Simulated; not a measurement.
# C2H7NOS2: two geometries relaxed

Are the two ends of the shift of H11 from C3 to O4 separate minima, and which lies lower? Each is relaxed from a guess. SMILES of the start: CNC(O)SS.

Program: an electronic-structure code. Level of theory: RKS PBE-D4/def2-SVP. These are calculated values, not measurements.

## 1. Starting point

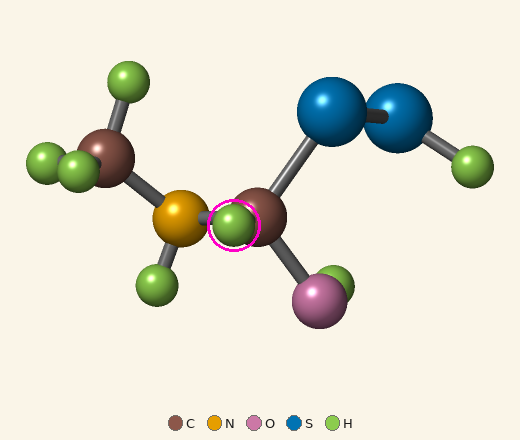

Start, viewed from a chosen angle; carbon brown, nitrogen amber, oxygen pink, sulfur blue, hydrogen green. Ringed: H11.

As a file:

```xyz
13

C    -1.6388   -0.9155   -0.0432
N    -0.4706   -0.3635   -0.6679
C     0.6192   -0.3630    0.2372
O     1.8778   -0.1949   -0.5503
S     0.5787    0.9469    1.4935
S     0.8011    2.7033    0.4205
H    -2.4518   -0.9056   -0.8066
H    -2.0060   -0.2060    0.7446
H    -1.5476   -1.8686    0.3750
H    -0.2051   -0.9841   -1.4053
H     0.7349   -1.3276    0.7841
H     1.6373    0.6437   -0.9805
H     2.0914    2.8001    0.4138
```

## 2. Relaxing end A

Input file input.yaml:

```yaml
crystal:
  periodic: [false, false, false]
  atoms:
    - { symbol: C, position_ang: [-1.6388, -0.9155, -0.0432] }
    - { symbol: "N", position_ang: [-0.4706, -0.3635, -0.6679] }
    - { symbol: C, position_ang: [0.6192, -0.363, 0.2372] }
    - { symbol: O, position_ang: [1.8778, -0.1949, -0.5503] }
    - { symbol: S, position_ang: [0.5787, 0.9469, 1.4935] }
    - { symbol: S, position_ang: [0.8011, 2.7033, 0.4205] }
    - { symbol: H, position_ang: [-2.4518, -0.9056, -0.8066] }
    - { symbol: H, position_ang: [-2.006, -0.206, 0.7446] }
    - { symbol: H, position_ang: [-1.5476, -1.8686, 0.375] }
    - { symbol: H, position_ang: [-0.2051, -0.9841, -1.4053] }
    - { symbol: H, position_ang: [0.7349, -1.3276, 0.7841] }
    - { symbol: H, position_ang: [1.6373, 0.6437, -0.9805] }
    - { symbol: H, position_ang: [2.0914, 2.8001, 0.4138] }
basis:
  gaussian: { orbitals: def2-SVP }
hamiltonian:
  xc: pbe
  dispersion: d4
relax:
  f_tol: 0.02
  max_steps: 50
output:
  orbitals: {}
```

The run is started by

```bash
$ dft run input.yaml --threads 2 --pin off --max-ram 3072MiB --backend cpu --events-out ev --progress --plain --runs-dir out
```

What it wrote, cut to the lines that bear on the results:

```text
Warning: RAYON_NUM_THREADS=2 ignored (pool sized by the plan → 2); use --threads N
[...]
Functional definition: PBE
[...]
1447 factors; their error is unknown
[...]
mean field -27367.93337036 eV, -1005.7530007090 hartree, gradient 2.9e-5 eV, S^2 0.000000; 0 other end points of the search recorded, 0 dependent functions left out
[...]
reference -27367.93340330 eV, -1005.7530019198 hartree; 33, 33 occupied and 94, 94 virtual orbitals, 1447 factors
relax step   1: F+E_penalty+E_count = -27368.27609460 eV  Δ(F+E_penalty+E_count) = +0.000e0 eV  max|allowed force component| = 3.110e0 eV/Å  Δτ_max = 0.0000 Å  (31 SCF iters, accepted)
[...]
relax step   3: F+E_penalty+E_count = -27368.83116803 eV  Δ(F+E_penalty+E_count) = -1.438e-1 eV  max|allowed force component| = 4.787e-1 eV/Å  Δτ_max = 0.1927 Å  (30 SCF iters, accepted)
[...]
relax step   5: F+E_penalty+E_count = -27368.84484854 eV  Δ(F+E_penalty+E_count) = +4.240e-3 eV  max|allowed force component| = 4.419e-1 eV/Å  Δτ_max = 0.0569 Å  (30 SCF iters, rejected (line search))
[...]
relax step   7: F+E_penalty+E_count = -27368.86081949 eV  Δ(F+E_penalty+E_count) = -8.271e-4 eV  max|allowed force component| = 5.768e-2 eV/Å  Δτ_max = 0.0256 Å  (31 SCF iters, accepted)
[...]
relax step   8: F+E_penalty+E_count = -27368.86110057 eV  Δ(F+E_penalty+E_count) = -2.811e-4 eV  max|allowed force component| = 3.168e-2 eV/Å  Δτ_max = 0.0146 Å  (31 SCF iters, accepted)
[...]
1447 factors; their error is unknown
[...]
mean field -27368.51575706 eV, -1005.7744030257 hartree, gradient 3.1e-5 eV, S^2 0.000000; 1 other end points of the search recorded, 0 dependent functions left out
[...]
reference -27368.51579049 eV, -1005.7744042541 hartree; 33, 33 occupied and 94, 94 virtual orbitals, 1447 factors
Total energy: -27368.86123502 eV, -1005.7870991066 hartree
Atom 0 at    -1.687672    -0.859586    -0.035660 Å, force     0.001379    -0.006969     0.004527 eV/Å
Atom 1 at    -0.441568    -0.444102    -0.653453 Å, force    -0.004011    -0.009847    -0.012397 eV/Å
Atom 2 at     0.724674    -0.412990     0.179100 Å, force    -0.004853     0.018065     0.005577 eV/Å
Atom 3 at     1.850563    -0.191478    -0.581729 Å, force     0.012267    -0.006008    -0.017583 eV/Å
Atom 4 at     0.501866     0.933128     1.528698 Å, force     0.000876     0.007657     0.014086 eV/Å
Atom 5 at     0.741143     2.597692     0.294562 Å, force     0.002904    -0.006899    -0.002213 eV/Å
Atom 6 at    -2.492439    -0.870751    -0.796546 Å, force     0.000486     0.000623     0.001784 eV/Å
Atom 7 at    -1.970939    -0.127535     0.747715 Å, force    -0.000504     0.000853     0.000933 eV/Å
Atom 8 at    -1.652695    -1.870269     0.447354 Å, force    -0.000071     0.003065    -0.003395 eV/Å
Atom 9 at    -0.216861    -0.998968    -1.488148 Å, force     0.002383     0.003844     0.000646 eV/Å
Atom 10 at     0.904168    -1.323876     0.808045 Å, force    -0.004976     0.001439     0.002714 eV/Å
Atom 11 at     1.696216     0.692793    -0.995931 Å, force    -0.000663    -0.000970     0.003420 eV/Å
Atom 12 at     2.064044     2.841143     0.560890 Å, force    -0.005216    -0.004855     0.001901 eV/Å
Dipole moment:    -0.046082    -0.153828    -0.214191 e Å
```

Wall time 32 s (2 threads of Arm Neoverse V1, shared host); peak memory 0.18 GiB.

The steps of the relaxation:

| step | energy from step 1 (eV) | largest force component (eV/Å) |
| --- | --- | --- |
| 1 | 0.0000 | 3.1101 |
| 2 | -0.4113 | 1.6340 |
| 3 | -0.5551 | 0.4787 |
| 4 | -0.5730 | 0.2879 |
| 5x | -0.5688 | 0.4419 |
| 6 | -0.5839 | 0.0546 |
| 7 | -0.5847 | 0.0577 |
| 8 | -0.5850 | 0.0317 |
| 9 | -0.5851 | 0.0181 |

Step 1 is the start. 1 step was tried and not accepted (marked x).

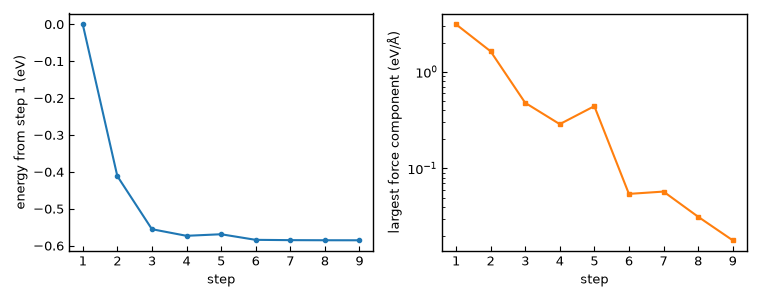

How energy and force went from step to step.

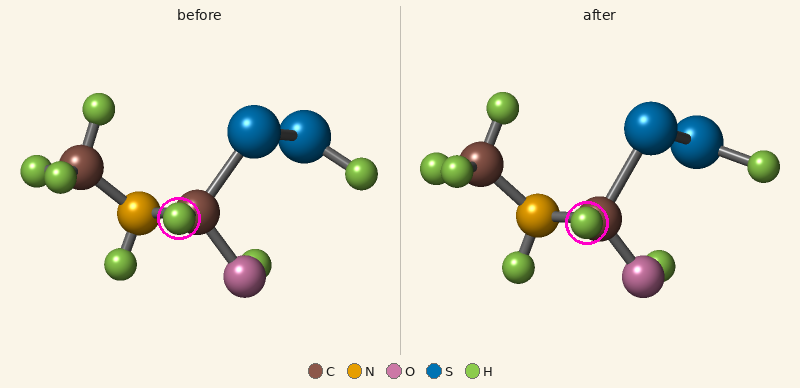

Before and after, at one scale.

After: Bond lengths: C1–N2 1.452 Å, N2–C3 1.433 Å, C3–O4 1.377 Å, C3–S5 1.919 Å, S5–S6 2.086 Å, C1–H7 1.108 Å, C1–H8 1.109 Å, C1–H9 1.121 Å, N2–H10 1.027 Å, C3–H11 1.121 Å, O4–H12 0.989 Å, S6–H13 1.371 Å. Angles (14 of 18 angles, heavy atoms first): C1–N2–C3 117.2°, N2–C3–O4 110.4°, N2–C3–S5 109.2°, O4–C3–S5 111.8°, C3–S5–S6 97.5°, C1–N2–H10 112.3°, C3–N2–H10 107.8°, N2–C1–H7 109.5°, N2–C1–H8 109.3°, N2–C1–H9 114.5°, N2–C3–H11 116.0°, O4–C3–H11 108.0°, S5–C3–H11 101.2°, C3–O4–H12 104.3°.

## 3. End point B

The second end starts from a geometry with the move made by hand.

Changes to input.yaml since step 2:

```diff
@@ -13,3 +13,3 @@
     - { symbol: H, position_ang: [-0.2051, -0.9841, -1.4053] }
-    - { symbol: H, position_ang: [0.7349, -1.3276, 0.7841] }
+    - { symbol: H, position_ang: [2.40399, -0.99699, -0.30562] }
     - { symbol: H, position_ang: [1.6373, 0.6437, -0.9805] }
@@ -24,3 +24 @@
   max_steps: 50
-output:
-  orbitals: {}
```

The run is started by

```bash
$ dft run input.yaml --threads 2 --pin off --max-ram 3072MiB --backend cpu --events-out ev --progress --plain --runs-dir out
```

What it wrote:

```text
Warning: RAYON_NUM_THREADS=2 ignored (pool sized by the plan → 2); use --threads N
The last accepted step is kept in <dir> (removed where the run ends without a failure and the disk answers)
Engine: dft, aarch64-unknown-linux-gnu
[... 1 set-up line as earlier in the session ...]
  parameter kappa = 0.804
  parameter beta = 0.06672455060314922
  exchange = pbe_x(kappa = kappa, mu = beta*pi^2/3)
  correlation = pbe_c(beta = beta)
1447 factors; their error is unknown
mean field evaluation 1: about -27352.8167 eV, gradient 6.9e1 eV
mean field evaluation 2: about -27272.8493 eV, gradient 1.6e2 eV
mean field evaluation 4: about -27363.7049 eV, gradient 1.1e1 eV
mean field evaluation 8: about -27363.9939 eV, gradient 2.8e-1 eV
mean field evaluation 16: about -27363.9046 eV, gradient 3.4e-3 eV
mean field -27363.90463357 eV, -1005.6049473630 hartree, gradient 3.9e-5 eV, S^2 0.000000; 0 other end points of the search recorded, 0 dependent functions left out
[... from here on, the SCF cycles and remarks between the steps are left out, and one step in 2 is shown ...]
relax step   1: F+E_penalty+E_count = -27364.25027197 eV  Δ(F+E_penalty+E_count) = +0.000e0 eV  max|allowed force component| = 3.618e0 eV/Å  Δτ_max = 0.0000 Å  (31 SCF iters, accepted)
relax step   2: F+E_penalty+E_count = -27365.21354818 eV  Δ(F+E_penalty+E_count) = -9.633e-1 eV  max|allowed force component| = 2.043e0 eV/Å  Δτ_max = 0.1948 Å  (36 SCF iters, accepted)
relax step   4: F+E_penalty+E_count = -27366.05123741 eV  Δ(F+E_penalty+E_count) = -4.218e-1 eV  max|allowed force component| = 1.826e0 eV/Å  Δτ_max = 0.1971 Å  (38 SCF iters, accepted)
relax step   6: F+E_penalty+E_count = -27367.27069888 eV  Δ(F+E_penalty+E_count) = -6.417e-1 eV  max|allowed force component| = 2.553e0 eV/Å  Δτ_max = 0.1949 Å  (38 SCF iters, accepted)
relax step   8: F+E_penalty+E_count = -27368.91828254 eV  Δ(F+E_penalty+E_count) = -6.926e-1 eV  max|allowed force component| = 1.974e0 eV/Å  Δτ_max = 0.1975 Å  (35 SCF iters, accepted)
relax step  10: F+E_penalty+E_count = -27369.33565814 eV  Δ(F+E_penalty+E_count) = -1.216e-1 eV  max|allowed force component| = 6.781e-1 eV/Å  Δτ_max = 0.1944 Å  (31 SCF iters, accepted)
relax step  12: F+E_penalty+E_count = -27369.42582673 eV  Δ(F+E_penalty+E_count) = -2.625e-2 eV  max|allowed force component| = 3.651e-1 eV/Å  Δτ_max = 0.1548 Å  (31 SCF iters, accepted)
relax step  14: F+E_penalty+E_count = -27369.46395919 eV  Δ(F+E_penalty+E_count) = -1.116e-2 eV  max|allowed force component| = 6.201e-1 eV/Å  Δτ_max = 0.1995 Å  (31 SCF iters, accepted)
relax step  16: F+E_penalty+E_count = -27369.49650803 eV  Δ(F+E_penalty+E_count) = -8.582e-3 eV  max|allowed force component| = 2.983e-1 eV/Å  Δτ_max = 0.1960 Å  (30 SCF iters, accepted)
relax step  18: F+E_penalty+E_count = -27369.50814299 eV  Δ(F+E_penalty+E_count) = -4.152e-3 eV  max|allowed force component| = 1.378e-1 eV/Å  Δτ_max = 0.0346 Å  (31 SCF iters, accepted)
relax step  20: F+E_penalty+E_count = -27369.51115291 eV  Δ(F+E_penalty+E_count) = -2.029e-3 eV  max|allowed force component| = 9.767e-2 eV/Å  Δτ_max = 0.1032 Å  (31 SCF iters, accepted)
relax step  22: F+E_penalty+E_count = -27369.51433820 eV  Δ(F+E_penalty+E_count) = -3.185e-3 eV  max|allowed force component| = 3.064e-2 eV/Å  Δτ_max = 0.0982 Å  (30 SCF iters, accepted)
relax step  24: F+E_penalty+E_count = -27369.51976370 eV  Δ(F+E_penalty+E_count) = -2.875e-3 eV  max|allowed force component| = 2.414e-1 eV/Å  Δτ_max = 0.1465 Å  (30 SCF iters, accepted)
relax step  26: F+E_penalty+E_count = -27369.52665278 eV  Δ(F+E_penalty+E_count) = -3.294e-3 eV  max|allowed force component| = 1.372e-1 eV/Å  Δτ_max = 0.1957 Å  (30 SCF iters, accepted)
relax step  28: F+E_penalty+E_count = -27369.52992684 eV  Δ(F+E_penalty+E_count) = -3.274e-3 eV  max|allowed force component| = 4.997e-2 eV/Å  Δτ_max = 0.0714 Å  (31 SCF iters, accepted)
relax step  30: F+E_penalty+E_count = -27369.53114716 eV  Δ(F+E_penalty+E_count) = -8.265e-4 eV  max|allowed force component| = 6.081e-2 eV/Å  Δτ_max = 0.0558 Å  (31 SCF iters, accepted)
relax step  32: F+E_penalty+E_count = -27369.53250711 eV  Δ(F+E_penalty+E_count) = -9.772e-4 eV  max|allowed force component| = 1.071e-1 eV/Å  Δτ_max = 0.0196 Å  (33 SCF iters, accepted)
relax step  34: F+E_penalty+E_count = -27369.53033506 eV  Δ(F+E_penalty+E_count) = +4.201e-3 eV  max|allowed force component| = 3.701e-1 eV/Å  Δτ_max = 0.1903 Å  (30 SCF iters, rejected (line search))
relax step  36: F+E_penalty+E_count = -27369.54121902 eV  Δ(F+E_penalty+E_count) = -3.249e-3 eV  max|allowed force component| = 2.513e-1 eV/Å  Δτ_max = 0.0975 Å  (30 SCF iters, accepted)
relax step  38: F+E_penalty+E_count = -27369.54844889 eV  Δ(F+E_penalty+E_count) = -7.230e-3 eV  max|allowed force component| = 8.043e-2 eV/Å  Δτ_max = 0.0743 Å  (31 SCF iters, accepted)
relax step  40: F+E_penalty+E_count = -27369.55714711 eV  Δ(F+E_penalty+E_count) = -3.913e-3 eV  max|allowed force component| = 2.243e-1 eV/Å  Δτ_max = 0.1113 Å  (30 SCF iters, accepted)
relax step  42: F+E_penalty+E_count = -27369.53113046 eV  Δ(F+E_penalty+E_count) = +3.375e-2 eV  max|allowed force component| = 6.373e-1 eV/Å  Δτ_max = 0.1280 Å  (31 SCF iters, rejected (line search))
relax step  44: F+E_penalty+E_count = -27369.57006986 eV  Δ(F+E_penalty+E_count) = -1.684e-3 eV  max|allowed force component| = 1.089e-1 eV/Å  Δτ_max = 0.0975 Å  (31 SCF iters, accepted)
relax step  46: F+E_penalty+E_count = -27369.57135860 eV  Δ(F+E_penalty+E_count) = -1.172e-3 eV  max|allowed force component| = 6.530e-2 eV/Å  Δτ_max = 0.0163 Å  (31 SCF iters, accepted)
relax step  48: F+E_penalty+E_count = -27369.57211133 eV  Δ(F+E_penalty+E_count) = -2.401e-4 eV  max|allowed force component| = 2.768e-2 eV/Å  Δτ_max = 0.0215 Å  (32 SCF iters, accepted)
relax step  50: F+E_penalty+E_count = -27369.57256625 eV  Δ(F+E_penalty+E_count) = -1.742e-4 eV  max|allowed force component| = 2.643e-2 eV/Å  Δτ_max = 0.0301 Å  (31 SCF iters, accepted)
[...]
this run last wrote the structure of step 50 to <dir>
Error: geometry relaxation did not converge after 50 steps: max|allowed force component| = 2.64e-2 eV/Å (threshold 2.0e-2). Raise `relax.max_steps` over both its present limit and 50, loosen `relax.f_tol`, or start from a geometry closer to equilibrium. Where this run's directory can be resumed (`checkpoint.write`), a resume goes on for up to `relax.max_steps` more
```

Wall time 2.6 min (2 threads of Arm Neoverse V1, shared host); peak memory 0.18 GiB.

Relaxation path, one in 2:

| step | energy from step 1 (eV) | largest force component (eV/Å) |
| --- | --- | --- |
| 1 | 0.0000 | 3.6182 |
| 3 | -1.3791 | 1.9073 |
| 5 | -2.3787 | 1.7571 |
| 7 | -3.9754 | 2.4043 |
| 9 | -4.9638 | 0.9937 |
| 11 | -5.1493 | 0.4485 |
| 13 | -5.2025 | 0.1627 |
| 15 | -5.2377 | 0.1993 |
| 17 | -5.2537 | 0.3335 |
| 19 | -5.2589 | 0.0817 |
| 21x | -5.2569 | 0.4279 |
| 23 | -5.2666 | 0.1025 |
| 25 | -5.2731 | 0.2276 |
| 27x | -5.2747 | 0.1783 |
| 29 | -5.2800 | 0.0299 |
| 31 | -5.2813 | 0.1456 |
| 33 | -5.2843 | 0.0690 |
| 35 | -5.2877 | 0.0734 |
| 37x | -5.2790 | 0.4291 |
| 39 | -5.3030 | 0.1201 |
| 41 | -5.3146 | 0.1056 |
| 43 | -5.3181 | 0.0670 |
| 45 | -5.3199 | 0.1532 |
| 47 | -5.3216 | 0.0215 |
| 49 | -5.3221 | 0.0325 |
| 50 | -5.3223 | 0.0264 |

Step 1 is the start. 5 steps were tried and not accepted (marked x). The run ended unconverged after 50 steps.

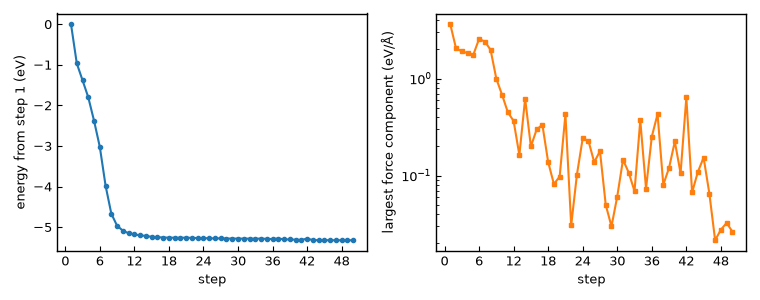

Energy and largest force along the relaxation.

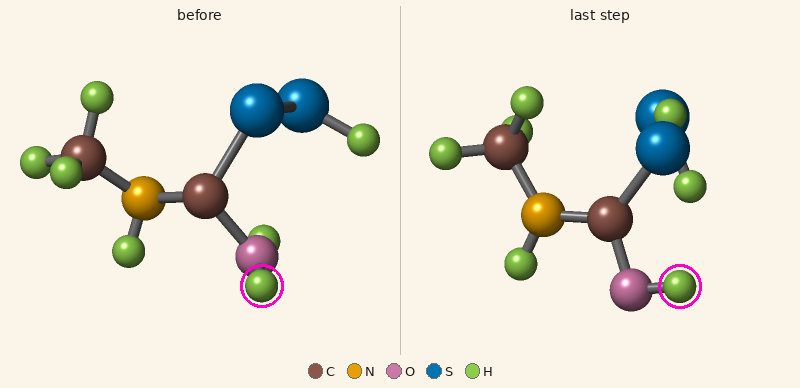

The structure before (left) and after (right), drawn at the same scale.

At the last step: Bond lengths: C1–N2 1.449 Å, N2–C3 1.346 Å, C3–O4 1.354 Å, C3–S5 1.679 Å, C1–H7 1.112 Å, C1–H8 1.108 Å, C1–H9 1.109 Å, N2–H10 1.023 Å, O4–H11 0.982 Å, S6–H12 1.362 Å, S6–H13 1.378 Å. Angles: C1–N2–C3 125.2°, C1–N2–H10 118.8°, C3–N2–H10 115.7°, N2–C1–H7 111.2°, N2–C1–H8 108.1°, N2–C1–H9 109.8°, H7–C1–H8 108.2°, H7–C1–H9 109.8°, H8–C1–H9 109.6°, N2–C3–O4 111.3°, N2–C3–S5 126.8°, O4–C3–S5 121.9°, C3–O4–H11 104.4°, H12–S6–H13 91.2°.

Pairs that crossed the distance rule for bonds on the way: came closer S6–H12; moved apart O4–H12, S5–S6.

## 4. Summary of results

| quantity | value |
| --- | --- |
| end A | 7 moves, 0.585 eV lower |
| end B | 44 moves, 5.322 eV lower, not converged |
| largest difference between the ends | 1.83 Å |

**Reading.** An end did not finish relaxing, so the two cannot be compared yet.
